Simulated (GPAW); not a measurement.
Consider zinc-blende (ZnSe)1-x(BeSe)x, x = 0.875.

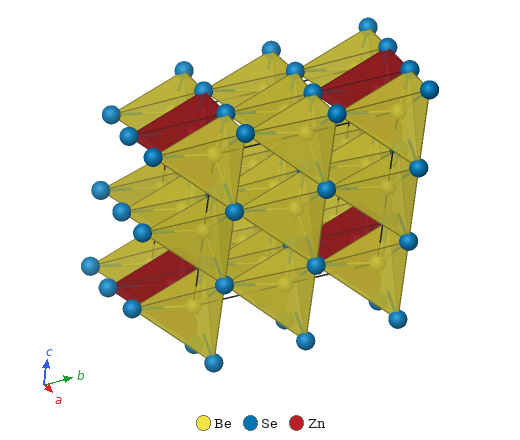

The structure (beryllium yellow, selenium blue, zinc red). Some periodic images of atoms are drawn too.

```xyz
16
Lattice="0.0000 5.2051 5.2051 5.2051 0.0000 5.2051 5.2051 5.2051 0.0000" Properties=species:S:1:pos:R:3 pbc="T T T"
Be    5.2034   10.4026    5.2015
Se    1.3709    1.2298    1.2244
Be    7.8095    7.8088   10.4070
Se    3.9018    3.9039    1.3028
Be    2.6058    5.2121    7.8023
Se    3.9058    1.3015    3.9032
Be    5.2068    7.8089    7.8070
Se    6.5113    3.9045    3.8975
Zn    0.0057    2.5996    2.6023
Se    1.3739    3.9702    3.9717
Be    2.6052    5.2105    2.6058
Se    3.8419    6.4355    3.9770
Be    7.8051    7.7999    5.2079
Se    3.8341    3.9670    6.4398
Be    5.2064    5.1924    5.2060
Se    6.5031    6.5016    6.5082
```

Absorber: atom 2, with 3 Be at 2.21 Å and 1 Zn at 2.37 Å (distorted tetrahedral). Method: GPAW, PBE, excited-electron core hole (neutral cell), 16-atom cell with 7.4 Å between holes, 4×4×4 k points, dipole transitions, Gaussian full width 2.33 eV up to 4 eV, rising linearly to 3.5 eV at 25 eV.

Q: Where do the maxima of the Se K edge fall?

Main maxima up to 26 eV above the zero (height): 4.2 eV (1.58) and 19.4 eV (0.77). A K edge sees empty p states on the absorber. 

The Se K spectrum (energy from the bottom of the conduction band, which holds the excited electron; intensity scaled to a mean of 1 over the first 20 eV):

```csv
E (eV),intensity
-2.0,0.00
-0.5,0.07
1.0,0.55
2.5,1.21
4.0,1.58
5.5,1.44
7.0,1.38
8.5,1.16
10.0,1.00
11.5,0.89
13.0,0.88
14.5,0.80
16.0,0.73
17.5,0.74
19.0,0.77
20.5,0.76
22.0,0.74
23.5,0.74
25.0,0.77
26.5,0.78
```

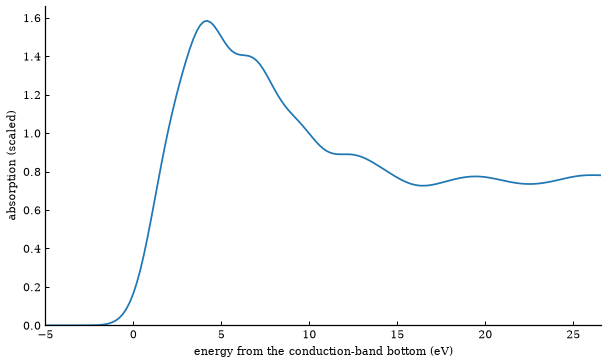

The Se K edge.

The script folds with a Gaussian, whereas the core hole's own line is a Lorentzian, so the onset is too steep and the first peak too high. Lifetime broadening is put in by hand, and intensities beyond about 20 eV depend on it and on the partial waves; weight that the partial waves miss at high energy is lost.

Measured cost of the runs behind these results (GPAW, PBE, Be7ZnSe8, 16 atoms, k-mesh 3×3×3, cutoff 400 eV), all on 4 MPI ranks of Intel Xeon Platinum 8488C (Sapphire Rapids), shared host:

| run | spectrum's k-mesh | empty bands | core hole | wall time |
| --- | --- | --- | --- | --- |
| SCF | – | – | – | 26 s |
| core-level spectrum | 4×4×4 | 145 | XCH | 2.5 min |

[Banner, clock and machine lines of the logs are left out without a mark of their own.]

[Logs are printed without paths, hosts, clocks, repeated set-up lines and the standing remarks that a program may print on its own settings, such as how far it seeks lower states.]

[Hosts, paths, dates, database ids (printed as entryN), source tags and the programs' standing remarks are cut or masked in the printed files.]

[Lists of maxima count a maximum above −3 eV only where it reaches 4 % of the highest in the window and stands out from its surroundings by 2 % of it (1.5 % where it reaches 55 %); shoulders and weaker maxima are passed over, and of the rest the first, up to two pre-edge ones and the few strongest are named.]
